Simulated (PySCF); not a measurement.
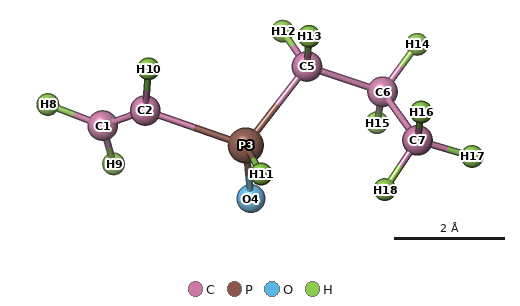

Figure 1. The input geometry (ball-and-stick view, seen on its broad side; atoms are numbered from 1 in the order of the input).

NMR shielding calculation, with input and output: C5H11OP

The run: NMR shielding calculation of C5H11OP. Method and program: GIAO PBE0/6-31G NMR shielding, non-relativistic, gas phase (PySCF 2.14.0).

Some settings of this run were made unusual or wrong on purpose. The geometry comes from this level: GFN2-xTB, altered. Figures and captions count atoms from 1; the log counts them from 0 in places.

**Input file**
```
{"job": {"kind": "nmr", "xc": "PBE0", "basis": "6-31G", "pop": false, "scf": {"max_cycle": 98}}, "charge": 0, "multiplicity": 1}
C      2.701359    -1.732959     1.120192
C      2.290151    -0.778736     0.922630
P      0.701051    -0.423767    -0.151344
O      0.217110    -1.697623    -0.684388
C     -0.515324     0.487420     0.880507
C     -1.883782     0.459311     0.213089
C     -1.861334     1.186449    -1.122558
H      3.579115    -1.884308     1.728178
H      2.232275    -2.609943     0.700916
H      2.611928     0.373987     1.262325
H      1.095057     0.495512    -1.126357
H     -0.549016    -0.031195     1.844808
H     -0.172192     1.509474     1.047929
H     -2.625549     0.911172     0.876754
H     -2.164833    -0.583289     0.046987
H     -1.532698     2.217205    -0.998693
H     -2.850878     1.191078    -1.573536
H     -1.178399     0.677974    -1.803024
```

The first line tells a small driver script what to run in PySCF; the rest is the geometry in Å.

Launched with:
```bash
OMP_NUM_THREADS=1 python <driver script> task.json out
```

**The program's output**
```
final grid: 138272 points
cycle   1  E = -612.6516761346  dE =  1.579e+00  |g| = 1.022e+00  |ddm| = 3.979e+00
cycle   2  E = -611.6373850430  dE =  1.014e+00  |g| = 2.345e+00  |ddm| = 5.964e+00
cycle   3  E = -612.8719773790  dE = -1.235e+00  |g| = 3.071e-01  |ddm| = 5.029e+00
cycle   4  E = -612.8953926416  dE = -2.342e-02  |g| = 1.045e-01  |ddm| = 5.287e-01
cycle   5  E = -612.8981087462  dE = -2.716e-03  |g| = 1.479e-02  |ddm| = 1.266e-01
cycle   6  E = -612.8981658883  dE = -5.714e-05  |g| = 6.159e-03  |ddm| = 3.355e-02
cycle   7  E = -612.8981754843  dE = -9.596e-06  |g| = 1.089e-03  |ddm| = 8.867e-03
cycle   8  E = -612.8981758217  dE = -3.374e-07  |g| = 2.115e-04  |ddm| = 2.256e-03
cycle   9  E = -612.8981758331  dE = -1.132e-08  |g| = 7.688e-05  |ddm| = 3.031e-04
cycle  10  E = -612.8981758346  dE = -1.541e-09  |g| = 1.108e-05  |ddm| = 9.453e-05
cycle  11  E = -612.8981758346  dE = -3.365e-11  |g| = 4.738e-06  |ddm| = 2.153e-05
converged SCF energy = -612.8981758346

GIAO shielding tensors (ppm)
atom      isotropic    diamagn.    paramagn.     s11        s22        s33       span
  0 C      121.443     266.792    -145.349     33.687    128.864    201.778    168.091
  1 C       92.514     271.973    -179.459     27.617    117.281    132.644    105.027
  2 P      405.788     965.493    -559.705    297.387    330.706    589.272    291.885
  3 O      297.496     393.322     -95.826     86.371    383.973    422.145    335.774
  4 C      170.480     256.464     -85.984    160.098    169.725    181.616     21.518
  5 C      184.370     241.930     -57.560    173.999    185.968    193.144     19.145
  6 C      187.033     247.723     -60.690    174.712    187.299    199.086     24.374
  7 H       27.335      28.616      -1.281     24.862     24.972     32.170      7.308
  8 H       27.231      31.928      -4.697     24.197     26.395     31.102      6.905
  9 H       25.416      27.503      -2.087     21.895     24.442     29.910      8.016
 10 H       26.154      29.483      -3.329     20.606     24.160     33.695     13.089
 11 H       31.360      32.690      -1.330     25.536     30.621     37.923     12.387
 12 H       31.563      32.868      -1.305     27.252     30.683     36.755      9.504
 13 H       31.325      30.670       0.655     25.367     29.751     38.855     13.488
 14 H       30.488      29.279       1.209     25.871     29.471     36.121     10.250
 15 H       32.266      30.437       1.828     28.257     30.293     38.248      9.991
 16 H       31.754      29.836       1.917     26.955     28.684     39.622     12.667
 17 H       31.365      29.098       2.268     25.583     32.603     35.910     10.327
```

**Outcome**

```tsv
quantity	value
outcome	converged
total energy	−612.898176 hartree
HOMO	−6.82 eV
LUMO	1.45 eV
dipole moment	4.11 D
isotropic shielding, C	92.5 to 187.0 ppm
isotropic shielding, P	405.8 ppm
isotropic shielding, O	297.5 ppm
isotropic shielding, H	25.4 to 32.3 ppm
hardware	1 CPU thread, shared host
wall time	9.7 s
peak memory	0.62 GiB
```

Some settings of this run were drawn to be unusual or wrong. It converged; results that depend on the unusual settings are not reference values.

Hardware used: one thread of Arm Neoverse V2. The machine was shared with other jobs.
